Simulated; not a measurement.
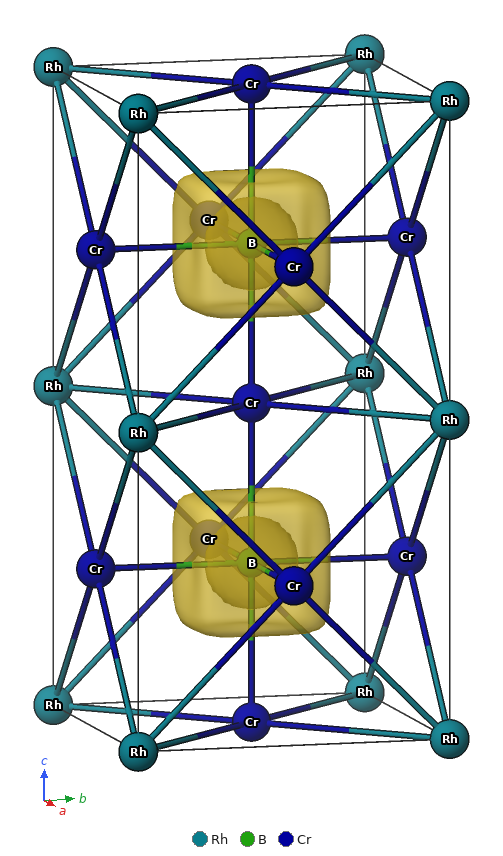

Figure 1: Cr3BRh. Isosurface of the electron localisation function at 0.55 (yellow), seen slightly off an axis. Core shells and regions of very low density are left out. Sticks mark near contacts.

Space group Pm-3m (the run itself found P4mm); started from the antiperovskite prototype, which need not be the ambient phase; spin-polarised.

All numbers below come from DFT PBE, scalar-relativistic, plane waves, PAW.

```xyz
10
Lattice="3.8769 0.0000 0.0000 0.0000 3.8769 0.0000 0.0000 0.0000 7.7538" Properties=species:S:1:pos:R:3 pbc="T T T"
Rh    0.0000    0.0000    0.0000
B     1.9384    1.9384    1.9384
Cr    1.9384    1.9384    0.0000
Cr    1.9384    0.0000    1.9384
Cr    0.0000    1.9384    1.9384
Rh    0.0000    0.0000    3.8769
B     1.9384    1.9384    5.8153
Cr    1.9384    1.9384    3.8769
Cr    1.9384    0.0000    5.8153
Cr    0.0000    1.9384    5.8153
```

> What do the ELF domains correspond to?

The ELF exceeds this value in two regions wrapped around B (the valence shell of each), counted in one cell of 10 atoms. Any copies at cell faces, edges or corners count once.

Values along some short contacts:
Cr–B (1.94 Å): the ELF peaks at about 0.60 in the valence shell of B, 0.7 Å from its nucleus, and is about 0.25 at the midpoint. Cr–Rh (2.74 Å): the ELF is about 0.30 at the midpoint.

The PBE single point behind this (10 atoms in its input) took 4.3 min on one thread of Arm Neoverse V1, with a peak memory of 0.88 GiB. Launch command: `dft run input.yaml --threads 1 --pin off --max-ram 2560MiB --backend cpu --events-out ev --progress --plain --runs-dir out`. The host was shared, and the program was a development build.
